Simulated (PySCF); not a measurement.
# C2H11AlS2Si: runs on many settings

Aim: see how C2H11AlS2Si (`C[S+](C)[AlH2-][S][SiH3]`) answers to the choice of functional, basis, grid and SCF options, and what happens with inputs that are wrong on purpose.

Computed with PySCF 2.14.0, with density-fitted response routines of our own, on a single molecule, in the gas phase or a continuum. Atoms are numbered from 0 throughout.

## Step 1: The starting structure

17 atoms, charge 0, multiplicity 1; geometry from: GFN2-xTB.

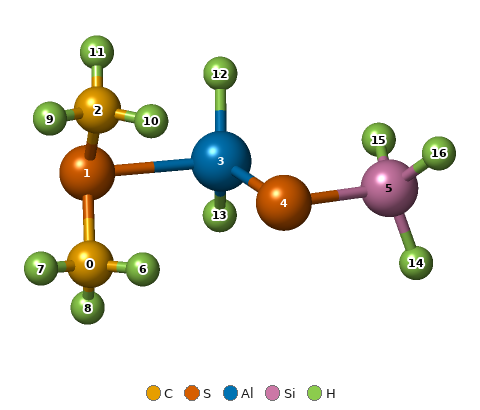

The starting geometry (carbon amber, sulfur orange, aluminium blue, silicon pink, hydrogen green), atoms numbered.

## Step 2: Excited states and response: PBE00/IGLO-II

The job: settings as JSON, then the geometry in Å.

```
{"job": {"kind": "uv", "xc": "PBE00", "basis": "IGLO-II", "nstates": 6, "ntriplets": 0, "tda": true, "scf": {"max_cycle": 8}}, "charge": 0, "multiplicity": 1}
C     -1.525625    -1.836115    -0.608724
S     -1.848537    -0.074886    -0.917646
C     -2.224480     0.475779     0.769676
Al     0.444070     0.784572    -0.830891
S      1.368247    -0.304046     0.869651
Si     3.241854     0.636181     0.503185
H     -0.724747    -1.942774     0.120114
H     -2.442089    -2.298969    -0.256067
H     -1.228838    -2.273213    -1.557029
H     -3.100047    -0.058787     1.124437
H     -1.365326     0.296417     1.417061
H     -2.433590     1.540390     0.714067
H      0.054643     2.257940    -0.532086
H      0.892473     0.340146    -2.246798
H      4.107913    -0.343855    -0.134117
H      3.047157     1.797170    -0.364787
H      3.729922     1.016081     1.819229
```

Method: PBE00/IGLO-II.

Command:

```sh
$ OMP_NUM_THREADS=1 python probes_run.py task.json out
```

One launch serves the whole session: the jobs run in the order shown.

What it wrote:

```text
KeyError: "LibXCFunctional: name 'PBE00' not found."
```

Run time: 0.32 s. Hardware: 1 thread of Arm Neoverse V2, shared host; peak memory 0.21 GiB.

**What went wrong.** No functional is called PBE00: the name is misspelt. Cure: type the name correctly.

## Step 3: Indirect couplings: LC-wPBE/6-31G* in methanol

Settings changed since step 2:

```diff
@@ -1,2 +1,2 @@
-{"job": {"kind": "uv", "xc": "PBE00", "basis": "IGLO-II", "nstates": 6, "ntriplets": 0, "tda": true, "scf": {"max_cycle": 8}}, "charge": 0, "multiplicity": 1}
+{"job": {"kind": "j", "xc": "LC-wPBE", "basis": "6-31G*", "solvent": "methanol"}, "charge": 0, "multiplicity": 1}
 C     -1.525625    -1.836115    -0.608724
```

With the program's defaults for keys left out, this is: LC-wPBE/6-31G* indirect spin-spin coupling, non-relativistic, IEF-PCM methanol.

What it wrote:

```text
coarse grid: 15488 points
cycle   1  E = -1410.7310507343  dE =  3.128e-01  |g| = 3.511e-01  |ddm| = 3.430e+00
cycle   2  E = -1410.7737053002  dE = -4.265e-02  |g| = 1.663e-01  |ddm| = 7.354e-01
cycle   3  E = -1410.7821927774  dE = -8.487e-03  |g| = 3.235e-02  |ddm| = 2.423e-01
cycle   4  E = -1410.7827219212  dE = -5.291e-04  |g| = 9.678e-03  |ddm| = 7.701e-02
cycle   5  E = -1410.7827576333  dE = -3.571e-05  |g| = 2.545e-03  |ddm| = 1.858e-02
cycle   6  E = -1410.7827610659  dE = -3.433e-06  |g| = 7.178e-04  |ddm| = 6.541e-03
final grid: 128816 points
cycle   7  E = -1410.6764526287  dE = -3.250e-05  |g| = 5.247e-03  |ddm| = 2.522e-02
cycle   8  E = -1410.6764573669  dE = -4.738e-06  |g| = 3.773e-03  |ddm| = 8.908e-03
cycle   9  E = -1410.6764608701  dE = -3.503e-06  |g| = 2.504e-04  |ddm| = 3.325e-03
cycle  10  E = -1410.6764609089  dE = -3.882e-08  |g| = 1.110e-04  |ddm| = 7.623e-04
cycle  11  E = -1410.6764609144  dE = -5.459e-09  |g| = 1.838e-05  |ddm| = 2.416e-04
cycle  12  E = -1410.6764609147  dE = -2.983e-10  |g| = 4.757e-06  |ddm| = 7.538e-05
converged SCF energy = -1410.6764609147

Indirect spin-spin couplings (Hz)
  i      j    bonds     total        FC       PSO       DSO        SD
  0 C    1 S    1     -6.013    -7.378     1.326     0.039         -
  0 C    2 C    2      0.442     0.405     0.031     0.006         -
  0 C    3 Al   2      0.113     0.181    -0.084     0.016         -
  0 C    4 S    3      2.224     2.269    -0.056     0.011         -
  0 C    5 Si   4     -0.479    -0.477    -0.023     0.026    -0.005
  0 C    6 H    1    149.522   148.162     0.487     0.873         -
  0 C    7 H    1    149.407   148.103     0.530     0.775         -
  0 C    8 H    1    145.573   144.221     0.571     0.780         -
  0 C    9 H    3      1.598     1.487     0.040     0.071         -
  0 C   10 H    3      1.563     1.416     0.033     0.115         -
  0 C   11 H    3      7.365     7.602     0.218    -0.456         -
  0 C   12 H    3      1.187     1.413     0.064    -0.290         -
  0 C   13 H    3     -0.060    -0.099     0.003     0.036         -
  0 C   16 H    5      0.177     0.300     0.043    -0.166         -
  1 S    2 C    1     -5.623    -7.069     1.408     0.039         -
  1 S    5 Si   3     -0.653    -0.672     0.017     0.010    -0.008
  1 S    6 H    2     -1.256    -1.293     0.056    -0.019         -
  1 S    7 H    2     -0.156    -0.233     0.109    -0.032         -
  1 S    8 H    2      3.486     3.121     0.386    -0.020         -
  1 S    9 H    2     -0.270    -0.369     0.132    -0.033         -
  1 S   10 H    2     -1.110    -1.128     0.036    -0.018         -
  1 S   11 H    2      3.517     3.115     0.422    -0.020         -
  1 S   12 H    2      4.088     4.059     0.007     0.023         -
  1 S   13 H    2      4.949     4.956    -0.027     0.021         -
  1 S   15 H    4      0.203     0.243    -0.005    -0.035         -
  1 S   16 H    4      0.281     0.339    -0.000    -0.058         -
  2 C    3 Al   2      0.451     0.457    -0.039     0.032         -
  2 C    4 S    3      1.368     1.406    -0.047     0.009         -
  2 C    5 Si   4     -0.253    -0.271    -0.006     0.026    -0.001
  2 C    6 H    3      1.700     1.541     0.024     0.135         -
  2 C    7 H    3      1.465     1.362     0.050     0.053         -
  2 C    8 H    3      7.435     7.671     0.220    -0.455         -
  2 C    9 H    1    148.859   147.544     0.531     0.784         -
  2 C   10 H    1    148.993   147.597     0.511     0.886         -
  2 C   11 H    1    145.939   144.578     0.567     0.794         -
  2 C   12 H    3      1.969     1.813    -0.031     0.187         -
  2 C   13 H    3      1.522     1.759     0.061    -0.299         -
  2 C   14 H    5      0.291     0.425     0.047    -0.181         -
  3 Al   5 Si   2      1.155     1.572    -0.298    -0.020    -0.099
  3 Al   6 H    3      1.400     1.331    -0.161     0.229         -
  3 Al   7 H    3      2.227     2.403     0.124    -0.300         -
  3 Al   8 H    3      0.036     0.090    -0.076     0.021         -
  3 Al   9 H    3      2.383     2.555     0.125    -0.298         -
  3 Al  10 H    3      1.418     1.323    -0.211     0.306         -
  3 Al  11 H    3      0.254     0.250    -0.067     0.071         -
  3 Al  12 H    1    228.449   229.531    -1.560     0.478         -
  3 Al  13 H    1    222.014   223.106    -1.558     0.467         -
  3 Al  14 H    3      0.055     0.160     0.017    -0.123         -
  3 Al  15 H    3      4.238     3.939    -0.047     0.346         -
  3 Al  16 H    3      3.239     3.434     0.082    -0.277         -
  4 S    5 Si   1     11.874    11.052     2.494    -0.016    -1.657
  4 S    6 H    4     -0.661    -0.818     0.005     0.152         -
  4 S   10 H    4     -0.446    -0.574    -0.014     0.142         -
  4 S   12 H    2      3.146     3.197    -0.016    -0.036         -
  4 S   13 H    2      2.851     2.891    -0.000    -0.040         -
  4 S   14 H    2      3.259     3.166     0.140    -0.047         -
  4 S   15 H    2      0.005    -0.130     0.190    -0.055         -
  4 S   16 H    2      4.868     4.808     0.098    -0.037         -
  5 Si  12 H    3     -2.432    -2.486    -0.002     0.011     0.045
  5 Si  13 H    3     -2.371    -2.407     0.002    -0.014     0.047
  5 Si  14 H    1   -194.806  -195.228     1.170    -0.252    -0.495
  5 Si  15 H    1   -179.542  -179.801     0.952    -0.288    -0.405
  5 Si  16 H    1   -195.583  -195.999     1.163    -0.250    -0.497
  6 H    7 H    2    -14.603   -13.882     1.502    -2.223         -
  6 H    8 H    2    -17.139   -16.497     1.449    -2.091         -
  6 H   10 H    4      1.194     0.175    -0.898     1.916         -
  6 H   11 H    4     -1.093    -0.462     0.700    -1.331         -
  6 H   12 H    4     -0.620     0.120     0.127    -0.867         -
  6 H   15 H    6     -0.481    -0.016     0.075    -0.540         -
  6 H   16 H    6     -0.540    -0.072     0.056    -0.524         -
  7 H    8 H    2    -17.872   -17.020     1.553    -2.406         -
  7 H    9 H    4      0.766     0.094    -0.722     1.393         -
  7 H   11 H    4     -1.125    -0.426     0.712    -1.411         -
  7 H   12 H    4      0.808     1.603     0.479    -1.274         -
  7 H   13 H    4     -0.885    -0.351     0.511    -1.045         -
  7 H   14 H    6     -0.330     0.016     0.247    -0.593         -
  7 H   15 H    6     -0.462     0.035     0.317    -0.814         -
  7 H   16 H    6     -0.472    -0.014     0.253    -0.711         -
  8 H    9 H    4     -1.101    -0.401     0.732    -1.432         -
  8 H   10 H    4     -1.120    -0.492     0.683    -1.311         -
  8 H   11 H    4      1.544     2.572     0.914    -1.942         -
  8 H   12 H    4     -0.937    -0.072     0.305    -1.169         -
  8 H   13 H    4      0.488    -0.010    -0.326     0.824         -
  8 H   15 H    6     -0.337    -0.005     0.125    -0.458         -
  8 H   16 H    6     -0.538    -0.015     0.207    -0.730         -
  9 H   10 H    2    -14.649   -13.949     1.482    -2.182         -
  9 H   11 H    2    -17.875   -17.028     1.534    -2.382         -
  9 H   13 H    4      1.307     2.177     0.501    -1.371         -
  9 H   14 H    6     -0.477     0.025     0.275    -0.777         -
  9 H   15 H    6     -0.431    -0.006     0.306    -0.731         -
  9 H   16 H    6     -0.341     0.012     0.224    -0.577         -
 10 H   11 H    2    -16.998   -16.388     1.427    -2.037         -
 10 H   12 H    4      0.521     0.034    -0.352     0.839         -
 10 H   13 H    4     -0.629     0.301     0.151    -1.081         -
 10 H   14 H    6     -0.669    -0.102     0.104    -0.670         -
 10 H   15 H    6     -0.197     0.014    -0.033    -0.178         -
 11 H   12 H    4      1.123     0.170    -0.561     1.514         -
 11 H   13 H    4     -0.722     0.081     0.225    -1.028         -
 11 H   14 H    6     -0.575    -0.024     0.221    -0.772         -
 11 H   16 H    6     -0.249     0.001     0.093    -0.343         -
 12 H   13 H    2     12.508    14.130     0.057    -1.679         -
 12 H   14 H    4     -1.288    -0.410     0.196    -1.075         -
 12 H   15 H    4      0.427    -0.431    -0.319     1.177         -
 12 H   16 H    4     -0.433    -0.039     0.065    -0.458         -
 13 H   15 H    4      1.070     0.527    -0.225     0.768         -
 13 H   16 H    4     -1.531    -0.517     0.246    -1.261         -
 14 H   15 H    2      4.032     5.724     0.262    -1.955         -
 14 H   16 H    2      5.376     7.238     0.328    -2.191         -
 15 H   16 H    2      0.943     2.736     0.278    -2.072         -
```

It took 29 s on 1 thread of Arm Neoverse V2, shared host; peak memory 0.81 GiB.

The basis is not made for couplings: without tight functions at the nuclei these values are rough.

A choice of the couplings up to four bonds, sorted by the number of bonds, with means over like pairs; isotopes 27Al, 13C, 1H, 33S, 29Si:

```csv
pair,bonds,J (Hz),Fermi contact (Hz),dihedral (°)
Al3–H12,1,225.2,226.3,–
Si5–H14,1,-190.0,-190.3,–
C0–H6,1,148.0,146.7,–
S4–Si5,1,11.9,11.1,–
C0–S1,1,-5.8,-7.2,–
H6–H7,2,-16.5,-15.8,–
H12–H13,2,12.5,14.1,–
S1–H12,2,4.5,4.5,–
H14–H15,2,3.5,5.2,–
S4–H12,2,3.0,3.0,–
S4–H14,2,2.7,2.6,–
Al3–Si5,2,1.2,1.6,–
C0–H9,3,3.5,3.5,–
Al3–H14,3,2.5,2.5,–
Si5–H12,3,-2.4,-2.4,-79
C0–S4,3,1.8,1.8,–
Al3–H6,3,1.3,1.3,–
C0–H12,3,1.2,1.2,–
```

Means hide unlike values in this fixed geometry: H14–H15 from 0.9 to 5.4 Hz; S4–H14 from 0.0 to 4.9 Hz; C0–H9 from 1.5 to 7.4 Hz. They hold only if the pairs exchange fast.

The spin-dipole term was solved for some atoms only; pairs without it lack that part.

The response was solved for the nuclei of C, H, Si alone, so couplings that need other nuclei can be missing.

Quadrupole couplings from the field gradients of the same density:

```csv
atom,isotope,eQq/h (MHz),η
S1,33S,33.5,0.79
Al3,27Al,23.6,0.82
S4,33S,20.9,0.87
```

(Part 1 of 2 ends here.)
